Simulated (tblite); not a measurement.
Saddle-point search, with input and output: C$_{8}$H$_{13}$ (charge +1) (part 1 of 2)

System: C$_{8}$H$_{13}$, charge +1, SMILES C=C[C+]1C[C@@H](C)[C@@H]1C.
Method: GFN2-xTB saddle search (eigenvector following) and harmonic vibrations, gas phase (tblite 0.8.0).

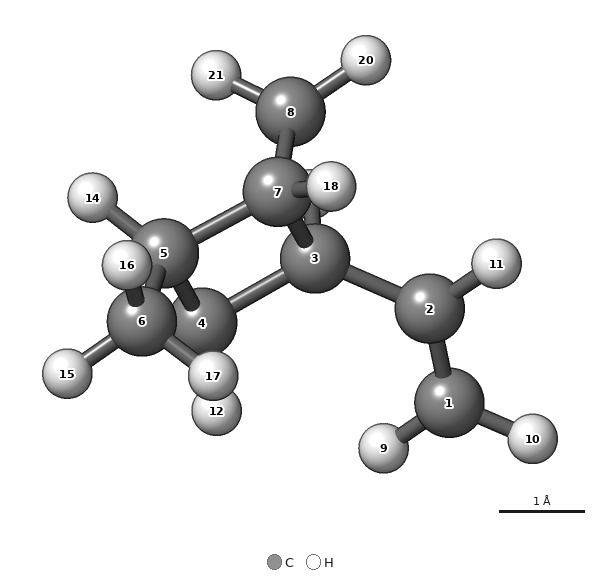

The starting structure (ball-and-stick view, seen at a tilt; atoms are numbered from 1 in the order of the input).

Summary

```tsv
quantity	value
outcome	converged
total energy	−631.9076 eV
point group	C1
hardware	1 CPU thread, shared host
wall time	4.5 s
peak memory	0.2 GiB
```

Input
```
{"job": {"xc": "GFN2-xTB", "basis": "xTB", "kind": "saddle"}, "charge": 1, "multiplicity": 1}
C      2.868805    -0.531995    -0.097530
C      1.965746     0.376228     0.228857
C      0.599600     0.393759    -0.359391
C     -0.232242    -0.824516    -0.797022
C     -1.467647    -0.299757    -0.031879
C     -1.975126    -1.199719     1.078124
C     -0.630131     0.894149     0.442714
C     -0.339953     1.875758    -0.591513
H      2.672792    -1.306126    -0.820385
H      3.839333    -0.543347     0.364592
H      2.174947     1.148771     0.954885
H      0.163293    -1.732207    -0.345963
H     -0.337971    -0.978489    -1.867773
H     -2.297283    -0.007828    -0.677558
H     -2.403062    -2.104779     0.655511
H     -2.750506    -0.692472     1.646491
H     -1.171959    -1.477409     1.756445
H     -0.552160     1.156592     1.488318
H      0.692152     1.113662    -1.266833
H      0.175129     2.784350    -0.307118
H     -0.993758     1.955374    -1.452971
```

The first line tells a small driver script what to run in tblite; the rest is the geometry in Å.

Run as:
```bash
OMP_NUM_THREADS=1 python <driver script> task.json out
```

What the program printed
```
step      E/eV     max force
  0    -631.90583   0.2286
  1    -631.90512   0.0647
  2    -631.90629   0.1849
  3    -631.90603   0.0162
  4    -631.90676   0.0475
  5    -631.90636   0.0054
  6    -631.90679   0.0070
  7    -631.90711   0.0148
  8    -631.90736   0.0153
  9    -631.90752   0.0153
 10    -631.90760   0.0158
 11    -631.90762   0.0000
lowest wavenumbers (cm-1): -601.9 59.3 101.2 196.2 233.6 282.8
```

Trajectory as extended XYZ (Å, eV, eV/Å), 12 frames, from step=0 to step=11
```
21
Properties=species:S:1:pos:R:3:forces:R:3 step=0 energy=-631.90583
C     2.8688   -0.5320   -0.0975   -0.0060  -0.0230   0.0140
C     1.9657    0.3762    0.2289    0.0140   0.0120  -0.0070
C     0.5996    0.3938   -0.3594   -0.0230  -0.1040   0.1490
C    -0.2322   -0.8245   -0.7970   -0.0100  -0.0030  -0.0030
C    -1.4676   -0.2998   -0.0319   -0.0010  -0.0100  -0.0020
C    -1.9751   -1.1997    1.0781    0.0040   0.0050  -0.0020
C    -0.6301    0.8941    0.4427    0.0070  -0.0090  -0.0120
C    -0.3400    1.8758   -0.5915    0.1240  -0.0760  -0.0880
H     2.6728   -1.3061   -0.8204    0.0100  -0.0090  -0.0070
H     3.8393   -0.5433    0.3646   -0.0040   0.0020   0.0150
H     2.1749    1.1488    0.9549   -0.0010   0.0030   0.0130
H     0.1633   -1.7322   -0.3460   -0.0060   0.0050   0.0010
H    -0.3380   -0.9785   -1.8678   -0.0070   0.0110  -0.0110
H    -2.2973   -0.0078   -0.6776    0.0060  -0.0060   0.0090
H    -2.4031   -2.1048    0.6555    0.0140   0.0040   0.0090
H    -2.7505   -0.6925    1.6465    0.0120  -0.0040   0.0030
H    -1.1720   -1.4774    1.7564   -0.0030  -0.0010  -0.0130
H    -0.5522    1.1566    1.4883   -0.0040   0.0030  -0.0130
H     0.6922    1.1137   -1.2668   -0.1100   0.1850  -0.0770
H     0.1751    2.7843   -0.3071    0.0050   0.0110   0.0060
H    -0.9938    1.9554   -1.4530   -0.0190   0.0030   0.0140
21
Properties=species:S:1:pos:R:3:forces:R:3 step=1 energy=-631.90512
C     2.8412   -0.5572   -0.0497   -0.0310   0.0310   0.0220
C     1.9459    0.3748    0.2296    0.0310  -0.0380  -0.0170
C     0.5939    0.4116   -0.3983    0.0180  -0.0380   0.0450
C    -0.2478   -0.8051   -0.8310   -0.0080  -0.0040  -0.0010
C    -1.4696   -0.2967   -0.0347   -0.0040  -0.0110   0.0050
C    -1.9320   -1.2063    1.0881    0.0110   0.0110   0.0020
C    -0.6359    0.9026    0.4270   -0.0060  -0.0010   0.0130
C    -0.3496    1.8868   -0.5958    0.0320  -0.0200  -0.0210
H     2.6597   -1.3386   -0.7687    0.0010  -0.0010   0.0050
H     3.7949   -0.5766    0.4478   -0.0260   0.0050  -0.0050
H     2.1461    1.1529    0.9527    0.0010   0.0000  -0.0010
H     0.1586   -1.7198   -0.4045   -0.0070   0.0110  -0.0060
H    -0.3772   -0.9387   -1.9024   -0.0010   0.0060   0.0110
H    -2.3203   -0.0132   -0.6566    0.0140  -0.0070   0.0120
H    -2.3632   -2.1147    0.6767    0.0070   0.0030   0.0030
H    -2.6933   -0.7101    1.6851    0.0190  -0.0070  -0.0090
H    -1.1028   -1.4784    1.7378   -0.0180   0.0060  -0.0190
H    -0.5305    1.1505    1.4742   -0.0020  -0.0030  -0.0170
H     0.7092    1.1169   -1.3046   -0.0240   0.0520  -0.0300
H     0.1705    2.7927   -0.3116    0.0000   0.0030   0.0020
H    -0.9978    1.9668   -1.4611   -0.0060   0.0020   0.0050
21
Properties=species:S:1:pos:R:3:forces:R:3 step=2 energy=-631.90629
C     2.8158   -0.5844   -0.0113   -0.1360   0.1230   0.0240
C     1.9399    0.3819    0.2182    0.1270  -0.1260  -0.0240
C     0.5916    0.4238   -0.4169    0.0060  -0.0120   0.0030
C    -0.2528   -0.7903   -0.8521   -0.0090  -0.0070  -0.0010
C    -1.4669   -0.2954   -0.0363   -0.0030  -0.0110   0.0020
C    -1.9034   -1.2155    1.0884    0.0080   0.0110   0.0020
C    -0.6365    0.9063    0.4228    0.0010   0.0020   0.0050
C    -0.3566    1.8952   -0.5951    0.0060  -0.0080   0.0000
H     2.6248   -1.3961   -0.6948   -0.0080   0.0400   0.0270
H     3.7651   -0.5998    0.4931   -0.0030   0.0080   0.0070
H     2.1527    1.1896    0.9062    0.0110  -0.0390  -0.0250
H     0.1596   -1.7099   -0.4426   -0.0070   0.0130  -0.0080
H    -0.3947   -0.9095   -1.9237    0.0000   0.0020   0.0160
H    -2.3291   -0.0150   -0.6433    0.0120  -0.0070   0.0100
H    -2.3333   -2.1252    0.6790    0.0020   0.0000   0.0000
H    -2.6585   -0.7293    1.7012    0.0150  -0.0060  -0.0090
H    -1.0612   -1.4844    1.7222   -0.0140   0.0070  -0.0140
H    -0.5195    1.1467    1.4703    0.0000  -0.0010  -0.0090
H     0.7095    1.1329   -1.3192   -0.0050   0.0100  -0.0060
H     0.1615    2.8015   -0.3086    0.0010   0.0010   0.0000
H    -1.0080    1.9770   -1.4577   -0.0010   0.0010   0.0000
21
Properties=species:S:1:pos:R:3:forces:R:3 step=3 energy=-631.90603
C     2.8263   -0.5693   -0.0288   -0.0120   0.0090   0.0060
C     1.9387    0.3751    0.2280    0.0100  -0.0110  -0.0050
C     0.5923    0.4183   -0.4117    0.0040  -0.0020   0.0010
C    -0.2528   -0.7969   -0.8440   -0.0010   0.0000  -0.0010
C    -1.4689   -0.2960   -0.0357   -0.0010  -0.0020   0.0010
C    -1.9131   -1.2097    1.0903    0.0030   0.0010   0.0000
C    -0.6376    0.9056    0.4221   -0.0010   0.0000   0.0020
C    -0.3528    1.8909   -0.5974    0.0010  -0.0010  -0.0010
H     2.6466   -1.3585   -0.7396   -0.0020  -0.0010   0.0060
H     3.7737   -0.5896    0.4791   -0.0050   0.0000   0.0010
H     2.1397    1.1604    0.9432    0.0020   0.0000  -0.0040
H     0.1571   -1.7145   -0.4285   -0.0010   0.0030  -0.0030
H    -0.3912   -0.9214   -1.9151    0.0000   0.0020   0.0020
H    -2.3272   -0.0162   -0.6477    0.0020  -0.0010   0.0030
H    -2.3450   -2.1194    0.6829    0.0020   0.0000   0.0000
H    -2.6683   -0.7182    1.6980    0.0040  -0.0020  -0.0010
H    -1.0749   -1.4792    1.7282   -0.0020   0.0010  -0.0040
H    -0.5231    1.1487    1.4691    0.0000  -0.0010  -0.0020
H     0.7139    1.1219   -1.3174   -0.0010   0.0030  -0.0020
H     0.1676    2.7964   -0.3125    0.0000   0.0010   0.0000
H    -1.0009    1.9717   -1.4625   -0.0010   0.0010   0.0010
21
Properties=species:S:1:pos:R:3:forces:R:3 step=4 energy=-631.90676
C     2.8142   -0.5827   -0.0105   -0.0390   0.0270   0.0030
C     1.9383    0.3800    0.2203    0.0370  -0.0280  -0.0030
C     0.5915    0.4233   -0.4180    0.0000   0.0000   0.0000
C    -0.2540   -0.7903   -0.8530   -0.0020  -0.0010   0.0000
C    -1.4670   -0.2955   -0.0363    0.0000  -0.0020   0.0000
C    -1.9012   -1.2148    1.0890    0.0020   0.0020   0.0000
C    -0.6367    0.9066    0.4216    0.0010   0.0000  -0.0010
C    -0.3559    1.8945   -0.5965    0.0000   0.0000   0.0000
H     2.6253   -1.3903   -0.6986   -0.0020   0.0190   0.0180
H     3.7617   -0.5990    0.4972    0.0000   0.0000   0.0020
H     2.1496    1.1834    0.9130    0.0020  -0.0190  -0.0170
H     0.1581   -1.7103   -0.4450   -0.0010   0.0030  -0.0030
H    -0.3971   -0.9083   -1.9242    0.0000   0.0010   0.0020
H    -2.3299   -0.0162   -0.6421    0.0020  -0.0010   0.0020
H    -2.3328   -2.1244    0.6810    0.0010   0.0000   0.0000
H    -2.6538   -0.7281    1.7036    0.0040  -0.0020  -0.0010
H    -1.0578   -1.4841    1.7203   -0.0010   0.0010  -0.0020
H    -0.5190    1.1473    1.4688    0.0000   0.0000  -0.0010
H     0.7109    1.1319   -1.3206   -0.0010   0.0010   0.0000
H     0.1626    2.8007   -0.3105    0.0000   0.0000   0.0000
H    -1.0069    1.9761   -1.4595    0.0000   0.0000   0.0010
21
Properties=species:S:1:pos:R:3:forces:R:3 step=5 energy=-631.90636
C     2.8220   -0.5738   -0.0221   -0.0020  -0.0010   0.0040
C     1.9392    0.3776    0.2239    0.0000   0.0000  -0.0020
C     0.5922    0.4200   -0.4143    0.0000   0.0000   0.0000
C    -0.2530   -0.7949   -0.8468    0.0000   0.0010  -0.0010
C    -1.4679   -0.2960   -0.0358    0.0000   0.0000   0.0000
C    -1.9098   -1.2117    1.0893    0.0010   0.0000   0.0000
C    -0.6368    0.9055    0.4225    0.0000   0.0000   0.0010
C    -0.3539    1.8922   -0.5962    0.0000   0.0000   0.0000
H     2.6382   -1.3708   -0.7228   -0.0020  -0.0040   0.0030
H     3.7699   -0.5916    0.4849   -0.0020  -0.0010   0.0020
H     2.1449    1.1705    0.9291    0.0010   0.0030  -0.0020
H     0.1578   -1.7129   -0.4331    0.0000   0.0000  -0.0020
H    -0.3929   -0.9180   -1.9178   -0.0010   0.0010  -0.0010
H    -2.3273   -0.0158   -0.6460    0.0000   0.0000   0.0010
H    -2.3418   -2.1210    0.6811    0.0010   0.0000   0.0000
H    -2.6642   -0.7216    1.6990    0.0020  -0.0010   0.0000
H    -1.0705   -1.4817    1.7253    0.0010   0.0000  -0.0010
H    -0.5206    1.1470    1.4696    0.0000   0.0000  -0.0010
H     0.7118    1.1254   -1.3191    0.0000   0.0020  -0.0010
H     0.1663    2.7976   -0.3107   -0.0010   0.0000   0.0000
H    -1.0037    1.9740   -1.4600   -0.0010   0.0000   0.0000
21
Properties=species:S:1:pos:R:3:forces:R:3 step=6 energy=-631.90679
C     2.8145   -0.5816   -0.0110   -0.0060   0.0030   0.0020
C     1.9385    0.3797    0.2203    0.0050  -0.0040  -0.0010
C     0.5915    0.4229   -0.4178    0.0000   0.0000   0.0000
C    -0.2541   -0.7907   -0.8526    0.0000   0.0000  -0.0010
C    -1.4671   -0.2956   -0.0363    0.0000   0.0000   0.0000
C    -1.9018   -1.2146    1.0890    0.0010   0.0000   0.0000
C    -0.6365    0.9064    0.4217    0.0000   0.0000   0.0000
C    -0.3556    1.8942   -0.5965    0.0000   0.0000   0.0000
H     2.6258   -1.3880   -0.6997   -0.0020   0.0010   0.0060
H     3.7622   -0.5979    0.4965   -0.0010  -0.0010   0.0010
H     2.1497    1.1819    0.9136    0.0010  -0.0010  -0.0050
H     0.1578   -1.7105   -0.4443    0.0000   0.0010  -0.0020
H    -0.3970   -0.9091   -1.9237    0.0000   0.0010   0.0000
H    -2.3296   -0.0161   -0.6422    0.0000   0.0000   0.0010
H    -2.3336   -2.1240    0.6809    0.0010   0.0000   0.0000
H    -2.6544   -0.7276    1.7033    0.0020  -0.0010   0.0000
H    -1.0588   -1.4840    1.7205    0.0010   0.0000  -0.0010
H    -0.5188    1.1471    1.4688    0.0000   0.0000   0.0000
H     0.7108    1.1313   -1.3206    0.0000   0.0010   0.0000
H     0.1632    2.8003   -0.3105    0.0000   0.0000   0.0000
H    -1.0067    1.9760   -1.4594    0.0000   0.0000   0.0000
```

Hardware: one thread of Arm Neoverse V2. The machine was shared with other jobs.
